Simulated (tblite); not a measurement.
**SbCl3 (SMILES [Cl][Sb]([Cl])[Cl]) at GFN2-xTB**

What is the energy change on altering one bond length of SbCl3 at GFN2-xTB? 

The results are computed with tblite 0.8.0.

14 further runs of the same task are left out: 14 set aside as unsound or not needed.

## (1) The system as given

SbCl3: 4 atoms, total charge 0, spin state singlet. As SMILES, `[Cl][Sb]([Cl])[Cl]`. Geometry: a GFN2-xTB relaxation, a rough one for these elements and not checked as a minimum.

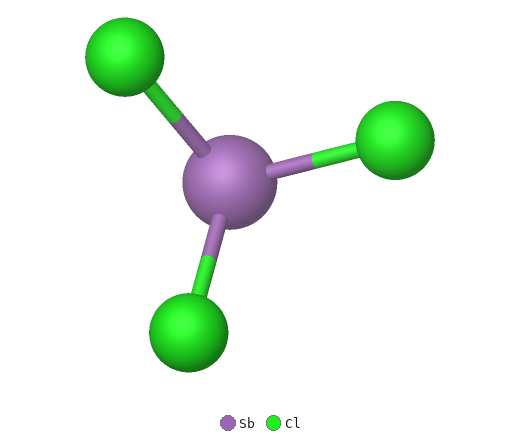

Viewed from a chosen angle; antimony purple, chlorine green.

## (2) Energy and gradient at GFN2-xTB

xtb_job.py

```python
import json
import numpy as np
from ase import Atom, Atoms
from tblite.ase import TBLite
from ase.units import kcal, mol as mol_
from ase.units import Debye

atoms = Atoms([
    Atom("Sb", (-0.005090, 0.005800, 0.929480)),
    Atom("Cl", (2.005120, -0.029710, -0.299440)),
    Atom("Cl", (-0.975860, 1.746870, -0.324840)),
    Atom("Cl", (-1.024160, -1.722960, -0.305200)),
])
start = atoms.get_positions()

atoms.calc = TBLite(
    method="GFN2-xTB",
    multiplicity=1,
    accuracy=0.1,
    spin_polarization=1.0,
    verbosity=0,
)
print(f"Potential energy: {atoms.get_potential_energy() / (kcal / mol_):.6f} kcal/mol")
print(f"Dipole: {np.linalg.norm(atoms.get_dipole_moment()) / Debye:.4f} D")
for a, q in zip(atoms, atoms.get_charges()):
    print(f"{a.symbol}{a.index + 1} {q:+.4f}")
print("Forces (eV/angstrom):")
for a, F in zip(atoms, atoms.get_forces()):
    print(f"{a.symbol:<2} {F[0]:11.6f} {F[1]:11.6f} {F[2]:11.6f}")
json.dump(dict(energy=atoms.get_potential_energy(), forces=atoms.get_forces().tolist(), dipole=atoms.get_dipole_moment().tolist(), charges=atoms.get_charges().tolist(),
               symbols=atoms.get_chemical_symbols(), start=start.tolist(), final=atoms.positions.tolist()), open("results.json", "w"))
```

On the command line:

```bash
$ python xtb_job.py
```

The log of the run:

```text
Potential energy: -10051.447577 kcal/mol
Dipole: 2.8081 D
Sb1 +0.4434
Cl2 -0.1480
Cl3 -0.1475
Cl4 -0.1479
Forces (eV/angstrom):
Sb    0.005273   -0.006797   -0.004802
Cl   -0.004359    0.000466    0.003800
Cl   -0.002040    0.003603   -0.001900
Cl    0.001125    0.002728    0.002902
```

Run time: 0.23 s. Hardware: 1 thread of Intel Xeon at 2.70GHz, shared host.

## (3) The distorted shape at the same level

script.py

```python
"""GFN2-xTB energy and gradient"""
import json
import numpy as np
from tblite.interface import Calculator
from tblite.interface import symbols_to_numbers

geometry = """
Sb     0.480286    -0.864718     1.556628
Cl     2.490496    -0.900228     0.327708
Cl    -0.975860     1.746870    -0.324840
Cl    -0.538784    -2.593478     0.321948
"""
lines = [l.split() for l in geometry.strip().splitlines()]
symbols = [l[0] for l in lines]
numbers = np.array(symbols_to_numbers(symbols))
positions = np.array([l[1:4] for l in lines], float) / 0.5291772

calc = Calculator("GFN2-xTB", numbers, positions, charge=0, uhf=0)
calc.set("accuracy", 0.1)
calc.add("spin-polarization", 1.0)
res = calc.singlepoint()

print(f"total energy: {res.get('energy') * 2625.4996:.8f} kJ/mol")
eps = np.atleast_2d(res.get("orbital-energies")) * 27.211386
occ = np.atleast_2d(res.get("orbital-occupations"))
filled = occ.sum(axis=0) if eps.shape[0] == 1 else occ[0]
homo = np.nonzero(filled > 0.5)[0].max()
print("  MO   occupation   energy/eV")
for i in range(max(0, homo - 4), min(eps.shape[1], homo + 5)):
    print(f"{i + 1:4d} {filled[i]:10.4f} {eps[0, i]:12.4f}")
mu = res.get("dipole") * 2.541746
print(f"|mu|: {np.linalg.norm(mu):.4f} D, components " + " ".join(f"{c:.4f}" for c in mu))
q = res.get("charges")
g = res.get("gradient")
print("atom     charge      dE/dx        dE/dy        dE/dz   (Eh/bohr)")
for i, s in enumerate(symbols):
    print(f"{s:<2}{i + 1:<3} {q[i]:9.4f} {g[i, 0]:12.7f} {g[i, 1]:12.7f} {g[i, 2]:12.7f}")
print(f"gradient norm {np.linalg.norm(g):.6f} Eh/bohr")
out = {k: np.asarray(res.get(k)).tolist() for k in ("energy", "gradient", "charges", "dipole", "orbital-energies", "orbital-occupations")}
out.update(symbols=symbols, positions=(positions * 0.529177210903).tolist())
json.dump(out, open("results.json", "w"))
```

On the command line:

```bash
$ python script.py
```

The log of the run:

```text
------------------------------------------------------------
  cycle        total energy    energy error   density error
------------------------------------------------------------
      1     -15.38773573775  -1.5389969E+01   3.0818479E-01
      2     -15.01292843101   3.7480731E-01   3.5186851E-01
      3     -15.76995857725  -7.5703015E-01   2.8997617E-01
      4     -15.77611873889  -6.1601616E-03   2.7942264E-01
      5     -15.86931218252  -9.3193444E-02   3.0058810E-01
      6     -15.86033590665   8.9762759E-03   3.1282591E-01
      7     -15.86814887678  -7.8129701E-03   3.0356736E-01
      8     -15.78042051731   8.7728359E-02   3.5942858E-01
      9     -15.94012403807  -1.5970352E-01   3.0416537E-02
     10     -15.93539549171   4.7285464E-03   5.6351130E-02
     11     -15.93941109944  -4.0156077E-03   1.1342454E-02
     12     -15.93852625399   8.8484545E-04   4.6977838E-02
     13     -15.93975696484  -1.2307109E-03   1.8451719E-02
     14     -15.93968521752   7.1747321E-05   1.7900709E-02
     15     -15.94023039280  -5.4517528E-04   2.2064388E-03
     16     -15.94022028530   1.0107499E-05   3.0686056E-03
     17     -15.94023644431  -1.6159006E-05   3.5431825E-03
     18     -15.94025148120  -1.5036899E-05   2.0493337E-03
     19     -15.94025403382  -2.5526148E-06   7.6020836E-04
     20     -15.94025435728  -3.2346447E-07   3.9360303E-04
     21     -15.94025448889  -1.3160889E-07   2.6867814E-04
     22     -15.94025455823  -6.9338279E-08   1.9851851E-04
     23     -15.94025461739  -5.9157429E-08   2.5556555E-05
     24     -15.94025461818  -7.9045037E-10   1.5559480E-05
     25     -15.94025461838  -2.0440361E-10   1.2722590E-05
     26     -15.94025461862  -2.3992008E-10   2.3005207E-06
     27     -15.94025461863  -2.3163693E-12   6.2346777E-07
------------------------------------------------------------

 total:                                   0.023 sec
total energy: -41851.13212510 kJ/mol
  MO   occupation   energy/eV
   9     1.0000     -12.8812
  10     1.0000     -12.7899
  11     1.0000     -11.0497
  12     0.9997     -10.7200
  13     0.9997     -10.7191
  14     0.0006     -10.3216
  15     0.0000      -8.2428
  16     0.0000      -7.3895
  17     0.0000      -0.9847
|mu|: 5.6354 D, components 1.7906 -3.2193 4.2647
atom     charge      dE/dx        dE/dy        dE/dz   (Eh/bohr)
Sb1      0.5055    0.0098431   -0.0177433    0.0238882
Cl2     -0.0706    0.0049011    0.0003683   -0.0038210
Cl3     -0.3644   -0.0118890    0.0213263   -0.0162489
Cl4     -0.0705   -0.0028552   -0.0039512   -0.0038183
gradient norm 0.043814 Eh/bohr
```

Wall time 0.2 s (1 thread of Intel Xeon at 2.70GHz, shared host).

## (4) Results

Level: GFN2-xTB.

| quantity | value |
| --- | --- |
| first shape: total energy | -16.01800 Eh |
| first shape: dipole moment | 2.81 D |
| first shape: largest force on an atom | 0.010 eV/Å |
| distorted shape: total energy | -15.94025 Eh |
| distorted shape: dipole moment | 5.64 D |
| distorted shape: HOMO energy | -10.72 eV |
| distorted shape: LUMO energy | -10.32 eV |
| distorted shape: HOMO–LUMO gap | 0.40 eV |
| distorted shape: largest force on an atom | 1.612 eV/Å |
| energy change with the Sb1–Cl3 bond stretched from 2.355 to 3.533 Å | 2.116 eV |

With the Sb1–Cl3 bond stretched from 2.355 to 3.533 Å the energy rises by 2.12 eV (49 kcal/mol). Mulliken charges (first shape) run from -0.15 on Cl2 to +0.44 on Sb1.
